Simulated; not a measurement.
## Al4Cr: valence-band photoemission

Wanted: projected DOS of Al4Cr, weighted into photoemission and X-ray emission spectra, at several levels of theory.

Calculated with an electronic-structure code; DFT, LDA, plane-wave PAW, default files, scalar-relativistic, in the first sound run; inputs show where later runs differ.

## (1) The starting structure

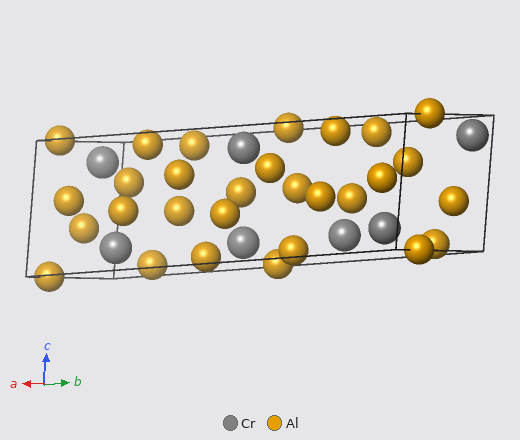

The starting structure, seen slightly off an axis (chromium grey, aluminium orange). This picture shows the conventional cell, with its axes. Some periodic images of atoms are drawn too.

As a file:

```cif
data_structure
_symmetry_space_group_name_H-M 'P 1'
_symmetry_Int_Tables_number 1
_cell_length_a 9.0804
_cell_length_b 9.0804
_cell_length_c 5.1107
_cell_angle_alpha 92.927
_cell_angle_beta 92.927
_cell_angle_gamma 147.003
_cell_volume 225.75
loop_
_atom_site_label
_atom_site_type_symbol
_atom_site_fract_x
_atom_site_fract_y
_atom_site_fract_z
_atom_site_occupancy
Cr1 Cr 0.77280 0.77280 0.14950 1
Cr2 Cr 0.28855 0.56205 0.80890 1
Cr3 Cr 0.56205 0.28855 0.80890 1
Al4 Al 0.99290 0.48530 0.07600 1
Al5 Al 0.48530 0.99290 0.07600 1
Al6 Al 0.83790 0.30510 0.56210 1
Al7 Al 0.30510 0.83790 0.56210 1
Al8 Al 0.02360 0.17660 0.45580 1
Al9 Al 0.17660 0.02360 0.45580 1
Al10 Al 0.45260 0.69800 0.32430 1
Al11 Al 0.69800 0.45260 0.32430 1
Al12 Al 0.81490 0.05150 0.92290 1
Al13 Al 0.05150 0.81490 0.92290 1
Al14 Al 0.61770 0.61770 0.63530 1
Al15 Al 0.26550 0.26550 0.99520 1
```

## (2) The base run

First the ground state, then the DOS by atom and shell, which the cross sections turn into spectra. The DOS is taken on a denser mesh than the density.

Input file input.yaml:

```yaml
crystal:
  lattice:
    - [2.5787, -8.7065, 0.0]
    - [2.5787, 8.7065, 0.0]
    - [-0.91881, 0.0, 5.02743]
  atoms:
    - { symbol: Cr, position: [0.7728, 0.7728, 0.1495], spin: 3.0 }
    - { symbol: Cr, position: [0.28855, 0.56205, 0.8089], spin: 3.0 }
    - { symbol: Cr, position: [0.56205, 0.28855, 0.8089], spin: 3.0 }
    - { symbol: Al, position: [0.9929, 0.4853, 0.076] }
    - { symbol: Al, position: [0.4853, 0.9929, 0.076] }
    - { symbol: Al, position: [0.8379, 0.3051, 0.5621] }
    - { symbol: Al, position: [0.3051, 0.8379, 0.5621] }
    - { symbol: Al, position: [0.0236, 0.1766, 0.4558] }
    - { symbol: Al, position: [0.1766, 0.0236, 0.4558] }
    - { symbol: Al, position: [0.4526, 0.698, 0.3243] }
    - { symbol: Al, position: [0.698, 0.4526, 0.3243] }
    - { symbol: Al, position: [0.8149, 0.0515, 0.9229] }
    - { symbol: Al, position: [0.0515, 0.8149, 0.9229] }
    - { symbol: Al, position: [0.6177, 0.6177, 0.6353] }
    - { symbol: Al, position: [0.2655, 0.2655, 0.9952] }
magnetization:
  spin_polarized: true
kpoints:
  mp_grid: { grid: [6, 6, 6] }
  band_path:
    path:
      - [[0.0, 0.0, 0.0], [-0.5, 0.5, 0.0], [-0.5, 0.5, -0.5], [0.0, 0.0, -0.5], [0.0, 0.0, 0.0]]
      - [[0.0, 0.5, -0.5], [0.0, 0.0, 0.0], [0.0, 0.5, 0.0]]
    npoints: 10
scf:
  occupations: { method: fermi_dirac, width: 0.05 }
  n_extra_bands: 34
hamiltonian:
  xc: lda
  pseudopotentials: { kind: paw }
output:
  forces: true
  stress: true
  dos:
    projected: true
    de: 0.05
    e_range: [-36, 12]
    nscf_kmesh: { grid: [10, 10, 10] }
  fatbands: true
  write_density: true
  write_potential: true
  elf: true
  volumetric_format: npy
```

On the command line:

```console
$ dft run input.yaml --threads 4 --pin off --max-ram 8192MiB --backend cpu --events-out ev --progress --plain --runs-dir out
```

Numbers of over 12 decimals in the logs are rounded to 6 here.

The log of the run:

```text
scf.n_extra_bands = 34 over 39 filled bands (N_el = 78.0): the run solves 73 bands
Engine: dft, aarch64-unknown-linux-gnu
Pseudopotentials: kind: paw
Pseudopotential: Cr, paw, valence charge 14, recommended cutoff 420 eV (normal), Cr.paw
Pseudopotential: Al, paw, valence charge 3, recommended cutoff 420 eV (normal), Al.paw
Functional definition: SPW92
  exchange = slater_x
  correlation = pw_c
Crystal: 15 atoms, lattice volume = 225.746 Å³
Basis set: ecut = 420 eV, 4407 PW (Γ)
Bands: 73, of which v1, the nominal top of the filled ones, is band 39 counted from 1 (38 counted from 0)
Symmetry: 2 space group operations
Space group: Cm (ITA 8), of the structure as read, at distance tolerance 6.1e-5 Å
Magnetic group: BNS 8.32 (UNI 39), of the structure as read, at distance tolerance 6.1e-5 Å
k-points: 68 of 216 (time reversal used)
Non-local potential: Cr, projectors of the file, l = 0: 3, l = 1: 2, l = 2: 3, l = 3: 1
Non-local potential: Al, projectors of the file, l = 0: 2, l = 1: 2, l = 2: 1
PAW form: soft (Blöchl's): semilocal exchange-correlation on the pseudo side does not see the compensation charge
PAW frozen core: Cr, regenerated for the run's functional, and the local potential with it (the file was generated under x = pbe(κ = 0.804, μ = 0.219515), c = pbe(β = 0.066725))
PAW frozen core: Al, regenerated for the run's functional, and the local potential with it (the file was generated under x = pbe(κ = 0.804, μ = 0.219515), c = pbe(β = 0.066725))
PAW one-centre angular grid: Cr, 590 points (default); XC on 64 Gauss nodes
PAW one-centre angular grid: Al, 110 points (default); XC on 64 Gauss nodes
Initial density: superposition of atomic densities (chi_scale 0.1, normalization cell)
Starting moments: Σ|m| = 9 μB on 3 of 15 sites
Initial wavefunctions: pseudopotential atomic-orbital guess
Functional: x = slater, c = lda
SCF iter   1: F=—  HF=-16136.066194 eV  |F-HF|=—  |Δ(HF+E_count)|=         —  Δρ=1.32e-1 (↑1.32e-1 ↓4.32e-2)  dr2=2.52e1  dr2_m=1.41e1  M=0.787 μB ∫|m|=1.357 μB  β_m=0.30  ethr=3.10e-3  ⟨swp⟩=6.4  Hψ=48789  notcnv=0  defer=1377
Mixer restart at iter 1: flushing history
preconditioner: auto → Kerker (q_TF=auto, 2.285 Å⁻¹)  [metal: Δε(μ)=0.003 eV  Ē_g=8.187 eV  σ=0.050 eV  W_gap=0.01  n_scr=44 (ndim 8)  ℏωp=18.2 eV  f_vac=0.000  D(μ)=4.85/eV (n_scr^D=34)]
spin=Collinear: Kerker preconditioning applied to the charge; magnetization (m = ρ↑ − ρ↓) channel mixes plain (no charge-response kernel on spin).
SCF iter   2: F=—  HF=-16128.530392 eV  |F-HF|=—  |Δ(HF+E_count)|=    7.54e0  Δρ=7.10e-2 (↑7.10e-2 ↓4.81e-2)  dr2=3.94e0  dr2_m=6.79e0  M=0.782 μB ∫|m|=1.324 μB  β_m=0.47  ethr=3.10e-3  ⟨swp⟩=3.0  Hψ=19038  notcnv=0  defer=3188
SCF iter   3: F=—  HF=-16125.963567 eV  |F-HF|=—  |Δ(HF+E_count)|=    2.57e0  Δρ=2.29e-2 (↑2.29e-2 ↓2.25e-2)  dr2=9.37e-1  dr2_m=9.43e-1  M=0.675 μB ∫|m|=1.163 μB  β_m=0.61  ethr=3.10e-3  ⟨swp⟩=2.1  Hψ=13008  notcnv=0  defer=3174
SCF iter   4: F=—  HF=-16125.658812 eV  |F-HF|=—  |Δ(HF+E_count)|=   3.05e-1  Δρ=5.40e-3 (↑2.12e-3 ↓5.40e-3)  dr2=2.73e-1  dr2_m=1.38e-2  M=0.449 μB ∫|m|=0.740 μB  β_m=0.80  ethr=1.20e-3  ⟨swp⟩=3.0  Hψ=14766  notcnv=0  defer=3168
SCF iter   5: F=—  HF=-16125.567341 eV  |F-HF|=—  |Δ(HF+E_count)|=   9.15e-2  Δρ=3.14e-3 (↑2.84e-3 ↓3.14e-3)  dr2=9.74e-2  dr2_m=1.31e-3  M=0.261 μB ∫|m|=0.389 μB  β_m=0.90  ethr=3.49e-4  ⟨swp⟩=2.4  Hψ=14424  notcnv=0  defer=3156
SCF iter   6: F=—  HF=-16125.602551 eV  |F-HF|=—  |Δ(HF+E_count)|=   3.52e-2  Δρ=2.40e-3 (↑2.40e-3 ↓9.25e-4)  dr2=3.13e-2  dr2_m=1.39e-3  M=0.267 μB ∫|m|=0.398 μB  β_m=0.91  ethr=1.25e-4  ⟨swp⟩=2.2  Hψ=12607  notcnv=0  defer=3116
SCF iter   7: F=—  HF=-16125.605588 eV  |F-HF|=—  |Δ(HF+E_count)|=   3.04e-3  Δρ=1.12e-3 (↑1.12e-3 ↓7.03e-4)  dr2=3.63e-3  dr2_m=1.21e-3  M=0.263 μB ∫|m|=0.389 μB  β_m=0.84  ethr=4.01e-5  ⟨swp⟩=2.0  Hψ=12633  notcnv=0  defer=3111
SCF iter   8: F=—  HF=-16125.605491 eV  |F-HF|=—  |Δ(HF+E_count)|=   9.73e-5  Δρ=7.53e-4 (↑5.18e-4 ↓7.53e-4)  dr2=3.35e-4  dr2_m=7.86e-4  M=0.236 μB ∫|m|=0.347 μB  β_m=0.92  ethr=4.65e-6  ⟨swp⟩=2.0  Hψ=15257  notcnv=0  defer=3108
SCF iter   9: F=—  HF=-16125.605535 eV  |F-HF|=—  |Δ(HF+E_count)|=   4.36e-5  Δρ=4.03e-4 (↑4.03e-4 ↓3.39e-4)  dr2=2.28e-5  dr2_m=2.81e-4  M=0.170 μB ∫|m|=0.248 μB  β_m=0.96  ethr=4.30e-7  ⟨swp⟩=2.3  Hψ=14573  notcnv=0  defer=3108
SCF iter  10: F=—  HF=-16125.605538 eV  |F-HF|=—  |Δ(HF+E_count)|=   2.88e-6  Δρ=3.34e-4 (↑6.39e-5 ↓3.34e-4)  dr2=4.34e-4  dr2_m=4.74e-5  M=0.091 μB ∫|m|=0.131 μB  β_m=0.96  ethr=2.93e-8  ⟨swp⟩=2.5  Hψ=16083  notcnv=0  defer=3108
SCF iter  11: F=—  HF=-16125.605558 eV  |F-HF|=—  |Δ(HF+E_count)|=   2.01e-5  Δρ=7.39e-5 (↑7.03e-5 ↓7.39e-5)  dr2=6.43e-5  dr2_m=1.30e-6  M=0.031 μB ∫|m|=0.045 μB  β_m=0.92  ethr=2.93e-8  ⟨swp⟩=2.3  Hψ=15463  notcnv=0  defer=3108
SCF iter  12: F=—  HF=-16125.605550 eV  |F-HF|=—  |Δ(HF+E_count)|=   7.59e-6  Δρ=3.59e-5 (↑3.59e-5 ↓3.36e-5)  dr2=1.23e-5  dr2_m=5.22e-7  M=0.023 μB ∫|m|=0.033 μB  β_m=0.96  ethr=2.93e-8  ⟨swp⟩=2.1  Hψ=14772  notcnv=0  defer=3108
SCF iter  13: F=—  HF=-16125.605553 eV  |F-HF|=—  |Δ(HF+E_count)|=   2.51e-6  Δρ=3.94e-5 (↑3.94e-5 ↓2.05e-5)  dr2=4.17e-6  dr2_m=1.36e-6  M=0.018 μB ∫|m|=0.026 μB  β_m=0.98  ethr=1.57e-8  ⟨swp⟩=1.6  Hψ=10142  notcnv=0  defer=3108
SCF iter  14: F=—  HF=-16125.605553 eV  |F-HF|=—  |Δ(HF+E_count)|=   3.42e-7  Δρ=7.35e-6 (↑7.35e-6 ↓5.82e-6)  dr2=3.48e-7  dr2_m=3.70e-8  M=0.005 μB ∫|m|=0.007 μB  β_m=0.99  ethr=5.35e-9  ⟨swp⟩=2.4  Hψ=14993  notcnv=0  defer=3108
SCF iter  15: F=—  HF=-16125.605553 eV  |F-HF|=—  |Δ(HF+E_count)|=   3.37e-8  Δρ=5.19e-6 (↑5.19e-6 ↓4.57e-6)  dr2=4.24e-8  dr2_m=4.30e-8  M=0.003 μB ∫|m|=0.004 μB  β_m=0.99  ethr=4.46e-10  ⟨swp⟩=2.2  Hψ=11974  notcnv=0  defer=3108
SCF iter  16: F=—  HF=-16125.605553 eV  |F-HF|=—  |Δ(HF+E_count)|=   8.78e-9  Δρ=6.14e-7 (↑5.23e-7 ↓6.14e-7)  dr2=4.42e-9  dr2_m=3.10e-11  M=0.000 μB ∫|m|=0.000 μB  β_m=1.00  ethr=5.43e-11  ⟨swp⟩=2.1  Hψ=15362  notcnv=0  defer=3108
SCF iter  17: F=-16125.605553 eV  HF=-16125.605553 eV  |F-HF|=6.09e-10  |Δ(HF+E_count)|=  3.64e-11  Δρ=2.18e-7 (↑1.93e-7 ↓2.18e-7)  dr2=6.11e-10  dr2_m=1.39e-12  M=0.000 μB ∫|m|=0.000 μB  ethr=5.67e-12  ⟨swp⟩=13.4  Hψ=68010  notcnv=0
SCF 1 converged in 17 iterations: F = -16125.605553 eV  dr2 = 6.11e-10
  greatest PAW one-centre occupation: 1.000 electrons in one spin orbital (limit 2), on the Cr atom at site 0 (counted from 0), in its partial waves of l = 0
WARN: the starting moments were not kept: the SCF closed with an absolute magnetisation of 1.2e-4 μB, where they sum to 9 μB in size (3 sites). That is at most 0.1 of that sum. Measured as dr2_m measures the in/out step, that magnetisation stands 3.6e-9 eV from none, at or under the dr2_threshold of 1.0e-7 eV: it is no larger than a step whose dr2_m would equal this threshold. The system may hold no moment; this SCF  [...]
NSCF: frozen V_eff on 62 k-points
NSCF: frozen V_eff on 282 k-points
SCF converged after 17 iterations
Magnetization: 0.0001 μB (39.0000 up, 39.0000 down)
Absolute magnetization: 0.0001 μB (∫|ρ↑−ρ↓|, with the PAW one-centre terms)
Spin contamination: 0.0000 ħ² per cell (⟨S²⟩ above its minimum at these occupations)
Per-site moments (μB) at R_I (Å): [(1.2173219712304599e-5, 1.020823), (3.861367875047403e-5, 1.017288), (3.8613678750506034e-5, 1.017288), (-5.537146312094518e-7, 1.065114), (-5.537146310883497e-7, 1.065114), (-6.845366037983211e-7, 1.081736), (-6.845366038844991e-7, 1.081736), (-8.920600915694052e-7, 1.017288), (-8.920600915750674e-7, 1.017288), (-5.339809255157045e-7, 1.069937), (-5.339809253961554e-7, 1.069937), (-5.964931524675966e-7, 1.060806), (-5.964931525276115e-7, 1.060806), (-3.5928177017426256e-7, 1.074877), (-4.421086726582017e-7, 1.069743)]
Free energy (F): -16125.605553 eV
Harris-Foulkes:  -16125.605553 eV  (|F-HF|=6.09e-10)
Internal energy: -16125.541687 eV  (E = F + TS)
E sigma→0 (E₀):  -16125.573620 eV
Entropy (-TS):   -0.063866 eV (-4.258 meV/atom)
Fermi energy:    9.298950 eV
--- Per-component energies (eV) ---
  E_band       = -632.986620
  E_kinetic    = 1316.016886
  E_local      = -6920.626013  (includes V_loc(G=0)·N_el)
  E_nonlocal   = 384.751915
  E_hartree    = 3125.775130
  E_xc         = -891.666928
  E_vxc        = -889.666749  (∫ρ·V_xc dr)
  E_paw        = -8746.627639  (= ΣΔE_a)
  E_vpaw       = -775.015149  (= ΣTr[D̂ρ^β])
  E_aug_tail   = 0.000992  (compensation charges beyond the density's cutoff)
  E_ewald      = -4394.930003
  E_core_change = 1.763973  (= ΣΔE_core)
  E_smearing   = -0.063866  (= −TS)
  E_closure    = -0.000000  (closes the sum)
  Σ components = -16125.605553   (vs F -16125.605553, Δ=0.00e0)
--- Forces (eV/Å), atoms counted from 1 ---
  atom   1  Cr     0.14867215     0.00000000     0.14151717
  atom   2  Cr    -0.09544504     0.07295624    -0.08289804
  atom   3  Cr    -0.09544504    -0.07295624    -0.08289804
  atom   4  Al    -0.00072348     0.11274041    -0.30041058
  atom   5  Al    -0.00072348    -0.11274041    -0.30041058
  atom   6  Al     0.07280660     0.08392848     0.25086167
  atom   7  Al     0.07280660    -0.08392848     0.25086167
  atom   8  Al     0.03613920    -0.04472314     0.05963647
  atom   9  Al     0.03613920     0.04472314     0.05963647
  atom  10  Al    -0.00640394    -0.18096505    -0.07460991
  atom  11  Al    -0.00640394     0.18096505    -0.07460991
  atom  12  Al    -0.11488228    -0.25979624     0.02084930
  atom  13  Al    -0.11488228     0.25979624     0.02084930
  atom  14  Al    -0.06158211     0.00000000     0.14222032
  atom  15  Al     0.12993171    -0.00000000    -0.03059777
  max |Σ_I F_I| component: 3.87e-6 eV/Å
--- Stress (GPa, compression-positive) ---
       -6.167254       0.000000       0.005250
        0.000000      -6.202174      -0.000000
        0.005250      -0.000000      -5.992871
  P = ⅓ Tr σ = -6.1208 GPa (-61.208 kbar)
--- Band table (eV; the first three rows and the last of 136) ---
  k-point 0 ↑: bands = [... 35 lower, 8.5016, 8.5341, 8.6933, 8.9990, 9.0515, 9.6487, 9.9840, 10.2637, ... 30 higher]
  k-point 1 ↑: bands = [... 35 lower, 8.4375, 8.5178, 8.7878, 8.9047, 9.1391, 9.6779, 10.1171, 10.1693, ... 30 higher]
  k-point 2 ↑: bands = [... 35 lower, 8.4899, 8.7128, 8.8635, 9.2471, 9.3102, 9.8657, 10.1423, 10.3040, ... 30 higher]
  k-point 67 ↓: bands = [... 35 lower, 8.7677, 8.9268, 9.2975, 9.3097, 9.6207, 10.0424, 10.1265, 10.4841, ... 30 higher]
```

Run time: 6 min. Hardware: 4 threads of Arm Neoverse V2, shared host; peak memory 3.8 GiB; 24 min of CPU time.

Numbers from this step:

| Item | Value |
| --- | --- |
| free energy | -16125.6056 eV |
| energy at zero smearing | -16125.5736 eV |
| smearing term TS | 0.06387 eV |
| Fermi energy | 9.299 eV |
| symmetry operations | 2 |
| pressure | -6.121 GPa |
| zero of energy | Fermi level |
| share of occupied states in no projected shell | 0.0108 of the occupied states in the window |
| DOS at the Fermi level | 8.200 states/eV/cell |

The electronic bands at the labelled points (eV, zero at the Fermi level; # counts the bands kept):

```tsv
point	up #25	up #26	up #27	up #28	down #25	down #26	down #27	down #28
Γ	-0.76	-0.60	-0.29	-0.24	-0.76	-0.60	-0.29	-0.24
Y	-0.61	-0.55	-0.49	-0.30	-0.61	-0.55	-0.49	-0.30
M	-0.37	0.00	0.01	0.33	-0.37	0.00	0.01	0.33
A	-0.36	-0.08	0.00	0.17	-0.36	-0.08	0.00	0.17
Γ	-0.76	-0.60	-0.29	-0.24	-0.76	-0.60	-0.29	-0.24
jump to L2	-0.09	-0.04	0.05	0.57	-0.09	-0.04	0.05	0.57
Γ	-0.76	-0.60	-0.29	-0.24	-0.76	-0.60	-0.29	-0.24
V2	-0.57	-0.27	-0.05	0.57	-0.57	-0.27	-0.05	0.57
```

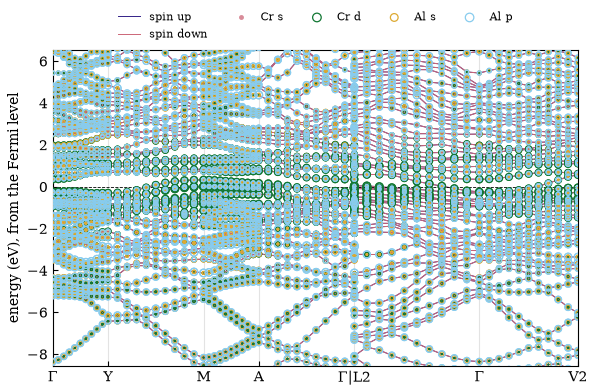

Electronic bands along the path; the two colours are the two spins; dots are coloured as in the legend, and their area grows with the weight.

The DOS has structure finer than the step of the table below, so its rows give means over 1 eV, whole bins alone (the curve runs from -12.0 to 7.83 eV). Peaks (eV: height): total -0.7: 16.7, -0.1: 12.4, 1.0: 9.64, 2.4: 10.7; Al 3p -1.3: 5.12, -0.7: 4.93, 2.9: 4.14, 5.5: 4.59; Cr 3d -0.6: 10.6, -0.1: 9.17, 1.0: 5.70; Al 3s -3.9: 1.58, 2.4: 2.67; Cr 4s -10.2: 0.186, 2.4: 0.478, 5.6: 0.445, 7.1: 0.384.

* holds the states left over by the projection beside any projected weight of its own. DOS against E, zero at the Fermi level; means over each step; values in states/eV/cell:

```tsv
E (eV)	total	Al 3p	Cr 3d	Al 3s	Cr 4s	Cr 4p*
-11	0.00916	6.2e-4	0	0.00622	0.00230	1.3e-5
-10	1.04	0.332	0.00211	0.551	0.155	0.00334
-9	2.03	1.00	0.0151	0.837	0.161	0.0124
-8	2.51	1.43	0.0480	0.894	0.119	0.0204
-7	3.16	1.86	0.114	1.05	0.106	0.0296
-6	3.71	2.16	0.225	1.20	0.0875	0.0393
-5	4.22	2.44	0.423	1.22	0.0927	0.0452
-4	4.83	2.65	0.713	1.30	0.104	0.0590
-3	5.84	3.39	1.19	1.06	0.110	0.0782
-2	8.08	3.99	2.87	0.985	0.102	0.133
-1	13.3	4.49	7.74	0.791	0.0820	0.238
0	6.97	1.70	4.79	0.291	0.0344	0.156
1	8.01	2.55	4.41	0.694	0.107	0.247
2	8.48	2.95	2.96	1.77	0.328	0.471
3	8.81	3.70	1.83	2.20	0.378	0.699
4	7.43	3.73	0.902	1.68	0.303	0.809
5	7.29	3.98	0.568	1.35	0.343	1.04
6	7.47	3.99	0.365	1.25	0.373	1.49
7	7.27	3.64	0.245	0.961	0.361	2.07
```

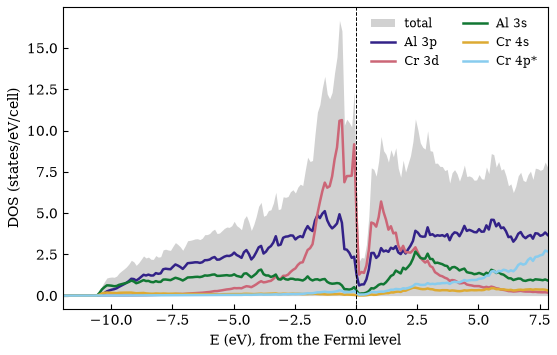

DOS against E.

This run's widths, added to any smearing of the DOS itself: Gaussian 0.15 eV, Lorentzian 0.05 eV plus 0.03 an eV of depth. The intensity by binding energy, zero at the Fermi level; values in % of the maximum within 13 eV:

```tsv
binding energy (eV)	21.2 eV	150 eV	900 eV	1486.7 eV	8047.8 eV
0	42.3	41.9	41.0	40.4	28.0
2	29.5	31.1	40.7	48.7	83.2
4	9.92	11.5	24.7	36.5	98.0
6	4.30	5.66	17.4	28.0	84.4
8	1.93	2.87	11.6	19.6	64.4
10	0.759	1.13	6.42	11.6	43.3
```

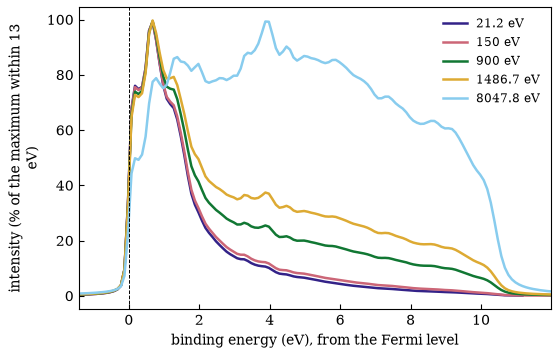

Intensity against binding energy.

Maxima picked by a test of local sharpness, so broad peaks and shoulders can be missing; peaks within 0.45 eV of a curve's cut are left out. Valence peaks, by row:

```tsv
photon energy (eV)	binding energy (eV)	height (% of the maximum within 13 eV)	main shell	its share (%)
21.2	0.65	100	Cr 3d	97.65
21.2	0.15	76.57	Cr 3d	98.28
150	0.65	100	Cr 3d	95.42
150	0.15	76.04	Cr 3d	96.69
900	3.9	25.52	Al 3s	51.87
900	3.3	26.49	Al 3s	41.83
900	0.65	100	Cr 3d	85.6
900	0.15	74.32	Cr 3d	88.75
1487	4.5	32.58	Al 3s	68.01
1487	3.9	37.54	Al 3s	65.25
1487	3.3	36.66	Al 3s	55.95
1487	1.25	79.46	Cr 3d	66.42
1487	0.65	100	Cr 3d	78.25
1487	0.15	73.16	Cr 3d	82.42
8048	8.6	63.39	Al 3s	83.06
8048	7.35	72.22	Al 3s	86.08
8048	5.85	85.52	Al 3s	88.76
8048	5	86.89	Al 3s	87.66
8048	4.5	90.39	Al 3s	87.12
8048	3.9	100	Al 3s	87.06
8048	3.35	88.11	Al 3s	83.36
8048	2.6	78.95	Al 3s	80.1
8048	1.95	84.23	Al 3s	77.74
8048	1.55	84.56	Al 3s	71.34
8048	1.35	86.82	Al 3s	69.46
8048	0.75	79.01	Al 3s	58.33
8048	0.15	50.1	Al 3s	53.53
```

Shapes are the site's partial DOS without matrix elements, which overweights lines from ligand s bands. Table of intensity by emission energy less the core level's binding energy, zero at the Fermi level; read off at these points; values in % of the unpolarised maximum:

```tsv
emission energy less the core level's binding energy (eV)	Cr L-alpha	Al K-beta	Al K-beta, E along x	Al K-beta, E along y	Al K-beta, E along z	Al L2,3
-11.0	0.152	2.83	2.87	2.80	2.83	3.79
-10.0	0.231	10.0	10.3	9.55	10.2	38.8
-9.0	0.451	22.7	23.2	22.5	22.5	57.6
-8.0	0.932	32.9	33.6	32.6	32.7	63.4
-7.0	1.82	42.1	42.2	42.1	42.1	73.5
-6.0	3.34	50.0	51.0	48.5	50.4	87.2
-5.0	5.94	56.6	57.4	55.5	56.7	88.3
-4.0	9.95	63.1	63.4	65.6	60.4	98.7
-3.0	16.4	77.1	78.0	81.2	72.0	75.8
-2.0	36.1	89.8	91.7	92.0	85.7	74.6
-1.6	56.9	97.9	97.4	99.6	96.8	70.9
-1.4	69.1	99.9	96.4	103	100	69.9
-1.3	74.2	99.6	94.8	103	100	68.2
-1.0	87.8	94.5	90.2	97.7	95.5	56.8
-0.7	99.6	86.1	82.3	86.9	88.8	50.5
0.0	50.0	34.8	32.5	31.4	38.8	17.6
1.0	3.20	5.30	5.10	5.19	5.50	0.555
```

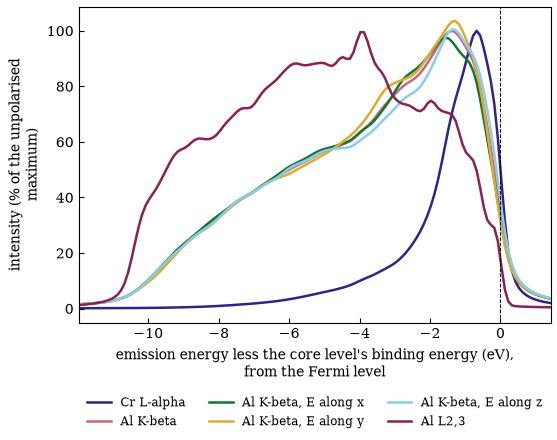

Intensity, plotted against emission energy less the core level's binding energy.

(Part 1 of 3 ends here.)

[Logs are printed without paths, hosts, clocks, repeated set-up lines and the standing remarks that a program may print on its own settings, such as how far it seeks lower states.]

[Hosts, paths, dates, database ids (printed as entryN), source tags and the programs' standing remarks are cut or masked in the printed files.]

[Maps of the electrostatic potential energy from the program leave out the sawtooth potential of an applied field or a dipole correction, so their vacuum need not be flat; work functions include it.]

[Peak lists hold at most the 14 tallest peaks of each spectrum; further lines can be left out.]
